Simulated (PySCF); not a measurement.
# Frequency calculation, with input and output: SO2F2

The run: frequency calculation of SO2F2. Method and program: RKS-based PBE0, S def2-TZVP, O def2-TZVP, F def2-TZVP; non-relativistic Hamiltonian; density fitting (PySCF 2.14.0).

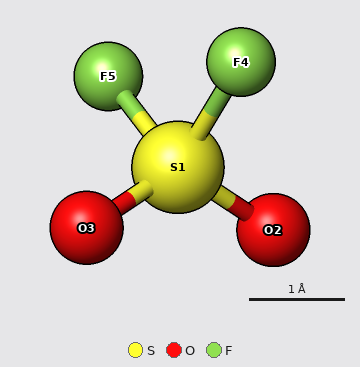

Fig. 1: The input geometry (ball-and-stick view, seen at a tilt; atoms are numbered from 1 in the order of the input). Bond lengths as drawn: F–S 1.54 Å and O–S 1.40 Å.

Input
```python
from pyscf import gto, scf, dft
mol = gto.M(atom='''
S      0.000000    -0.000000    -0.181410
O      0.000000     1.244706    -0.831362
O      0.000000    -1.244706    -0.831362
F      1.140034     0.000000     0.852694
F     -1.140034     0.000000     0.852694''',
    basis={'S': 'def2-TZVP', 'O': 'def2-TZVP', 'F': 'def2-TZVP'},
    charge=0, spin=0)
mf = dft.RKS(mol, xc='PBE0')
mf.grids.atom_grid = (75, 302)
aux = {'S': 'def2-universal-JKFIT', 'O': 'def2-universal-JKFIT', 'F': 'def2-universal-JKFIT'}
mf = mf.density_fit(auxbasis=aux)
mf.conv_tol = 1e-09
mf.diis_space = 10
mf.max_cycle = 60
mf.verbose = 4
mf.kernel()
```

The script is an equivalent of the set-up of the self-consistent field. The run itself was carried out by a driver, which started from the orbitals of the step before it where there was one and computed the further properties.

Run on 4 threads of Arm Neoverse V1, 112 GiB of memory available, shared host.

Run as:
```bash
OMP_NUM_THREADS=4 python axn.py task.json out
```

Output
```
init E= -748.009277021803
  HOMO = -0.389742163506067  LUMO = 0.0152570572821209  gap/eV = 11.02059
cycle= 1 E= -748.009277021797  delta_E= 5.46e-12  |g|= 8.49e-06  |ddm|= 5.98e-06
  HOMO = -0.389741682874762  LUMO = 0.0152572478813647  gap/eV = 11.02058
Extra cycle  E= -748.009277021781  delta_E= 1.59e-11  |g|= 1.25e-05  |ddm|= 9.08e-06
converged SCF energy = -748.009277021781
```

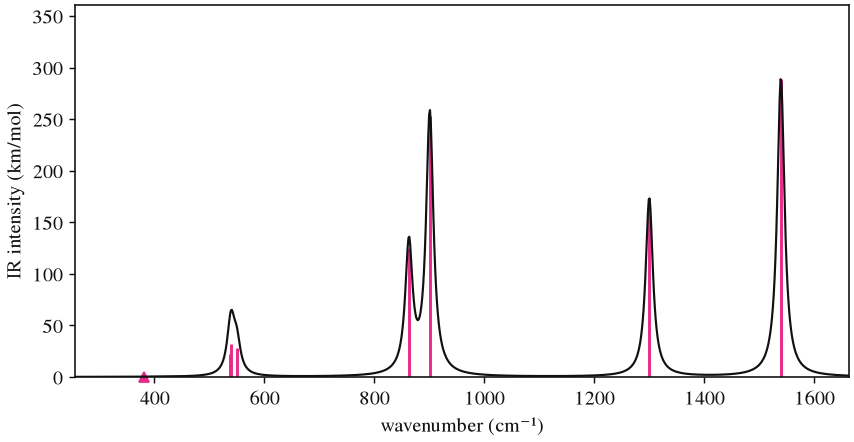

Fig. 2: Harmonic infrared spectrum, unscaled: sticks (degenerate modes added up, dark ones marked on the axis) with a Lorentzian envelope of 16 cm⁻¹ full width, scaled to the tallest stick. 9 modes from 380 to 1539 cm⁻¹, none imaginary. The strongest line is at 1539 cm⁻¹ (289 km/mol). All modes, in cm⁻¹ (km/mol): 380 (0.0), 381 (0.0), 538 (23), 540 (32), 550 (28), 863 (125), 901 (253), 1300 (173), 1539 (289).

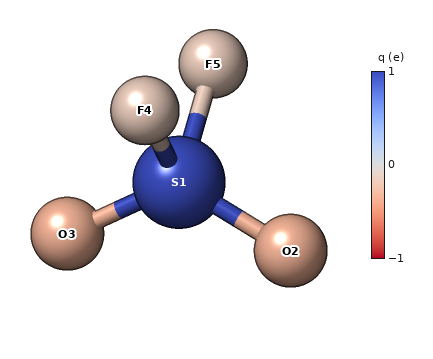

Fig. 3: Mulliken charges, as the colour of each atom (ball-and-stick view, seen at a tilt; atoms are numbered from 1 in the order of the input). By element: S +0.99, O −0.34 and F −0.15 e.

Summary

- outcome: converged
- total energy: −748.009277 hartree
- HOMO: −10.61 eV
- LUMO: 0.42 eV
- zero-point energy: 0.015928 hartree
- dipole moment: 1.14 D
- wavenumbers, lowest and highest: 380 and 1539 cm⁻¹
- wall time: 54 s (CPU time 2.9 min)
- peak memory: 1.8 GiB
